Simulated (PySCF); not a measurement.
## Two runs on C₂H₈BrPSi₂

System: C₂H₈BrPSi₂, SMILES Br[Si@@H]1CC[SiH2]P1.
Method of run A: TDDFT CAM-B3LYP/def2-SVPD, vertical, gas phase, core orbitals frozen in the response (PySCF 2.14.0).

The geometry comes from this level: PBE0-D3(BJ)/def2-SVP. Text and figures count atoms from 1; the logs count them from 0 in places.

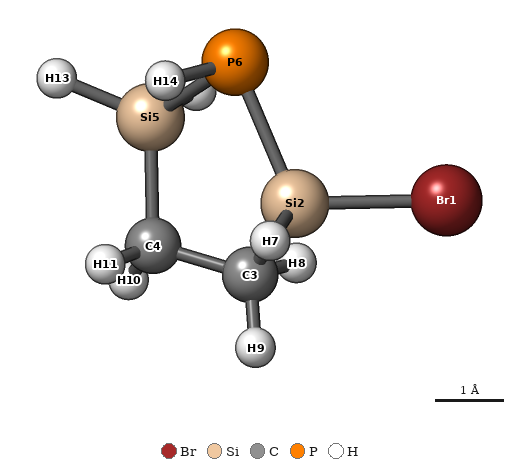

Figure 1. The structure as given in the input (ball-and-stick view, seen at a tilt; atoms are numbered from 1 in the order of the input).

**Input file, run A**
```
{"job": {"kind": "uv", "xc": "CAM-B3LYP", "basis": "def2-SVPD", "ip": true}, "charge": 0, "multiplicity": 1}
Br     3.912471    -2.657543    -0.568738
Si     2.141005    -1.688042     0.384298
C      0.562115    -2.427449    -0.352570
C     -0.596064    -1.429997    -0.232159
Si    -0.018050     0.253345    -0.890347
P      2.083425     0.539717    -0.056858
H      2.260589    -1.917189     1.853814
H      0.783212    -2.639884    -1.413470
H      0.340086    -3.399546     0.118561
H     -1.494066    -1.780300    -0.768653
H     -0.893321    -1.298087     0.823194
H      0.084710     0.209546    -2.381195
H     -0.903785     1.387628    -0.490430
H      1.593911     0.829312     1.257378
```

The first line tells a small driver script what to run in PySCF; the rest is the geometry in Å.

Hardware: 1 CPU thread, shared host.

**Output (run A)**
```
coarse grid: 56704 points
cycle   1  E = -3574.9977852358  dE = -6.339e-01  |g| = 3.479e-01  |ddm| = 4.648e+00
cycle   2  E = -3575.0149627901  dE = -1.718e-02  |g| = 2.672e-01  |ddm| = 1.061e+00
cycle   3  E = -3575.0360173395  dE = -2.105e-02  |g| = 4.383e-02  |ddm| = 4.994e-01
cycle   4  E = -3575.0364970011  dE = -4.797e-04  |g| = 1.255e-02  |ddm| = 8.387e-02
cycle   5  E = -3575.0365390470  dE = -4.205e-05  |g| = 3.713e-03  |ddm| = 3.156e-02
cycle   6  E = -3575.0365437410  dE = -4.694e-06  |g| = 9.436e-04  |ddm| = 8.663e-03
final grid: 114248 points
cycle   7  E = -3575.0365023144  dE = -1.770e-07  |g| = 9.600e-04  |ddm| = 4.805e-03
cycle   8  E = -3575.0365022764  dE =  3.792e-08  |g| = 1.050e-03  |ddm| = 2.943e-03
cycle   9  E = -3575.0365025892  dE = -3.128e-07  |g| = 4.730e-05  |ddm| = 1.482e-03
cycle  10  E = -3575.0365025904  dE = -1.196e-09  |g| = 2.569e-05  |ddm| = 1.499e-04
cycle  11  E = -3575.0365025908  dE = -3.547e-10  |g| = 4.014e-06  |ddm| = 9.075e-05
converged SCF energy = -3575.0365025908

Static polarisability (au): isotropic 122.644, principal 102.950 118.688 146.294

Singlet excitations
state   eV       nm        f      main configurations
  1   5.8688    211.3   0.00375   H->L 0.78, H->L+1 0.09
  2   6.3938    193.9   0.00530   H->L+1 0.52, H-1->L 0.23, H->L 0.09
  3   6.5187    190.2   0.00305   H-1->L 0.32, H->L+2 0.27, H->L+1 0.14
  4   6.6454    186.6   0.02489   H-1->L+1 0.64, H->L+3 0.11
  5   6.7731    183.1   0.01663   H-2->L+1 0.46, H-2->L 0.31
  6   6.8986    179.7   0.08195   H->L+2 0.49, H-1->L 0.20, H-1->L+1 0.08
  7   7.0136    176.8   0.10196   H->L+3 0.68
  8   7.1629    173.1   0.00211   H-2->L 0.49, H-2->L+1 0.32
  9   7.3543    168.6   0.00506   H-1->L+2 0.44, H->L+4 0.15
 10   7.5892    163.4   0.19032   H-1->L+3 0.54

Triplet excitations (Tamm-Dancoff, eV): 5.3547 5.7814 5.9764 6.1150
Vertical ionisation energy (delta-SCF) = 9.3958 eV
```

The input of run B differs as follows (lines with − go, lines with + come):
```diff
-"xc": "CAM-B3LYP"
+"xc": "LC-wPBE"
```

Predict how the results change.

The total energies belong to different methods, so their difference says nothing on which is more stable or more accurate. The HOMO goes from −8.78 to −10.11 eV. The LUMO goes from 0.40 to 1.45 eV. The dipole moment goes from 2.81 to 2.94 D. The lowest excitation goes from 5.87 to 6.15 eV. The strongest computed line goes from 7.59 to 8.07 eV (the strongest in each run, whichever transition that is). The functional changes from CAM-B3LYP to LC-wPBE. The number of SCF iterations is the same.

**Output (run B)**
```
coarse grid: 56704 points
cycle   1  E = -3574.2171024343  dE = -5.501e-01  |g| = 3.525e-01  |ddm| = 4.619e+00
cycle   2  E = -3574.2532053324  dE = -3.610e-02  |g| = 1.797e-01  |ddm| = 9.996e-01
cycle   3  E = -3574.2634638744  dE = -1.026e-02  |g| = 4.165e-02  |ddm| = 4.256e-01
cycle   4  E = -3574.2641498389  dE = -6.860e-04  |g| = 1.522e-02  |ddm| = 1.195e-01
cycle   5  E = -3574.2642168799  dE = -6.704e-05  |g| = 3.333e-03  |ddm| = 3.911e-02
cycle   6  E = -3574.2642228361  dE = -5.956e-06  |g| = 1.141e-03  |ddm| = 1.126e-02
final grid: 114248 points
cycle   7  E = -3574.2641644595  dE = -7.840e-07  |g| = 6.304e-04  |ddm| = 4.701e-03
cycle   8  E = -3574.2641645998  dE = -1.403e-07  |g| = 4.561e-04  |ddm| = 1.782e-03
cycle   9  E = -3574.2641646475  dE = -4.773e-08  |g| = 9.874e-05  |ddm| = 5.797e-04
cycle  10  E = -3574.2641646609  dE = -1.338e-08  |g| = 2.665e-05  |ddm| = 6.333e-04
cycle  11  E = -3574.2641646612  dE = -3.138e-10  |g| = 6.864e-06  |ddm| = 8.263e-05
converged SCF energy = -3574.2641646612

Static polarisability (au): isotropic 119.715, principal 100.748 115.901 142.495

Singlet excitations
state   eV       nm        f      main configurations
  1   6.1509    201.6   0.00582   H->L 0.68, H->L+1 0.09
  2   6.7952    182.5   0.00371   H-1->L 0.36, H->L+1 0.17, H->L+2 0.11
  3   6.8821    180.2   0.01079   H-1->L+1 0.28, H->L+1 0.19, H->L+2 0.14
  4   7.0871    174.9   0.00805   H-1->L+1 0.33, H->L+1 0.18, H->L+3 0.09
  5   7.1483    173.4   0.01530   H-2->L+1 0.47, H-2->L 0.15
  6   7.3103    169.6   0.15365   H->L+2 0.33, H-1->L 0.26
  7   7.5420    164.4   0.11837   H->L+3 0.64
  8   7.7545    159.9   0.00579   H-2->L 0.46, H-2->L+1 0.15
  9   7.8104    158.7   0.00954   H-1->L+2 0.36, H->L+7 0.09
 10   8.0662    153.7   0.18998   H-1->L+3 0.22, H-1->L+4 0.12, H-4->L+1 0.11

Triplet excitations (Tamm-Dancoff, eV): 5.4754 5.8750 6.2462 6.3694
Vertical ionisation energy (delta-SCF) = 9.4696 eV
```

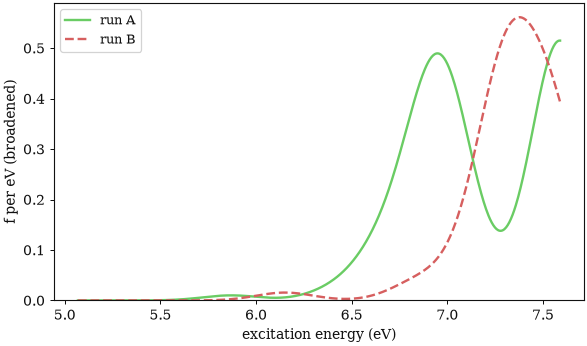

Figure 2. Absorption of the two runs from their computed states, each broadened by a Gaussian of 0.35 eV full width; the range ends where the shorter list of states ends.

**The two runs side by side**

| quantity | run A | run B |
| --- | --- | --- |
| outcome | converged | converged |
| total energy (hartree) | −3575.036503 | −3574.264165 |
| HOMO (eV) | −8.78 | −10.11 |
| LUMO (eV) | 0.40 | 1.45 |
| dipole moment (D) | 2.81 | 2.94 |
| lowest excitation (eV) | 5.87 | 6.15 |
| SCF iterations | 11 | 11 |
| strongest computed line (eV) | 7.59 | 8.07 |
| basis functions | 217 | 217 |
| wall time (shared host) | 4 min | 4.9 min |

For both runs: Spin–orbit coupling is left out, which matters for the heavy atoms.
